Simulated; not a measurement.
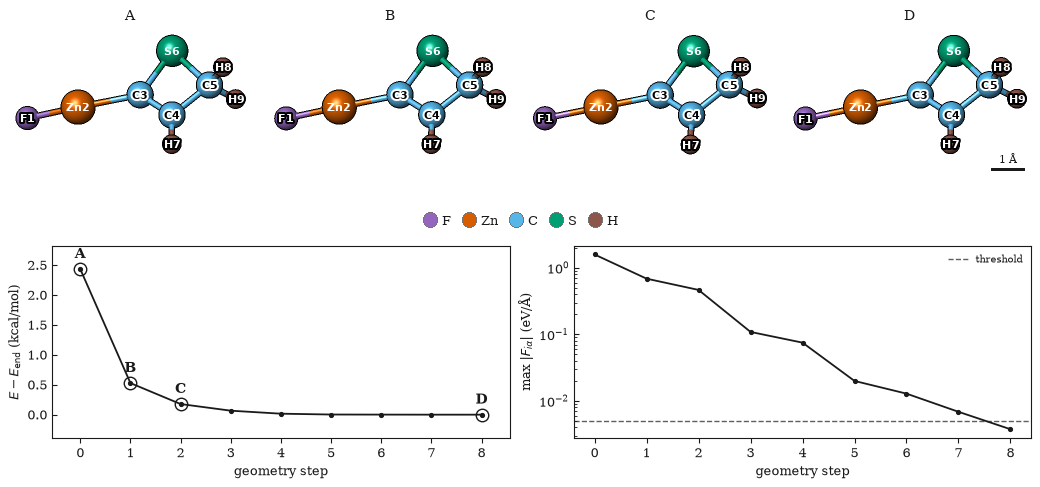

Frames of a relaxation of C₃H₃FSZn, marked on the history of the run. The picture is a ball-and-stick view, seen at a tilt.

The start comes from GFN2-xTB.

Method: RKS PBE0-D4/def2-TZVP.

Input file:
```yaml
crystal:
  periodic: [false, false, false]
  atoms:
    - {symbol: F, position_ang: [3.101290, -2.819290, -0.365740]}
    - {symbol: Zn, position_ang: [1.963030, -1.552090, -0.347460]}
    - {symbol: C, position_ang: [0.535870, -0.268040, 0.031550]}
    - {symbol: C, position_ang: [-0.589690, 0.094480, -0.592630]}
    - {symbol: C, position_ang: [-1.125440, 1.079920, 0.395470]}
    - {symbol: S, position_ang: [0.345720, 0.769440, 1.463370]}
    - {symbol: H, position_ang: [-1.010900, -0.213410, -1.531960]}
    - {symbol: H, position_ang: [-1.168890, 2.111820, 0.057470]}
    - {symbol: H, position_ang: [-2.050990, 0.797170, 0.889930]}
basis:
  gaussian: {orbitals: def2-TZVP}
hamiltonian: {xc: pbe0, dispersion: d4}
relax: {f_tol: 0.005, max_steps: 150}
```

Launched with:
```bash
dft run in.yaml --threads 4 --pin off --events-out ev --progress --plain --max-ram 10444MiB
```

Describe the path.

Answer. F1 moves most after the best rigid fit: 0.20 Å. Largest moves by element: F 0.20 Å, Zn 0.14 Å, C 0.10 Å, H 0.09 Å, S 0.06 Å. Some distances before and after: Zn2–C3 1.957 → 1.891 Å, F1–Zn2 1.703 → 1.747 Å, C4–H7 1.075 → 1.084 Å, C3–C4 1.337 → 1.345 Å. Bond angles that change, for instance: F1–Zn2–C3 167.8° → 179.6°. Over 8 geometry steps the energy falls by 2.43 kcal/mol. The largest force component goes from 1.6 to 0.0038 eV/Å. Cost: 44 s on 4 threads of Arm Neoverse V2, on a shared host. From step 0 to 1: F1 moves most (0.08 Å), energy −1.91 kcal/mol. From step 1 to 2: F1 moves most (0.14 Å), energy −0.35 kcal/mol. From step 2 to 8: F1 moves most (0.02 Å), energy −0.18 kcal/mol.

```tsv
step	E − E(0), kcal/mol	largest force component, eV/Å
0	0.00	1.5857
1	-1.91	0.6871
2	-2.26	0.4656
3	-2.37	0.1090
4	-2.42	0.0752
5	-2.43	0.0200
6	-2.43	0.0129
7	-2.43	0.0069
8	-2.43	0.0038
```
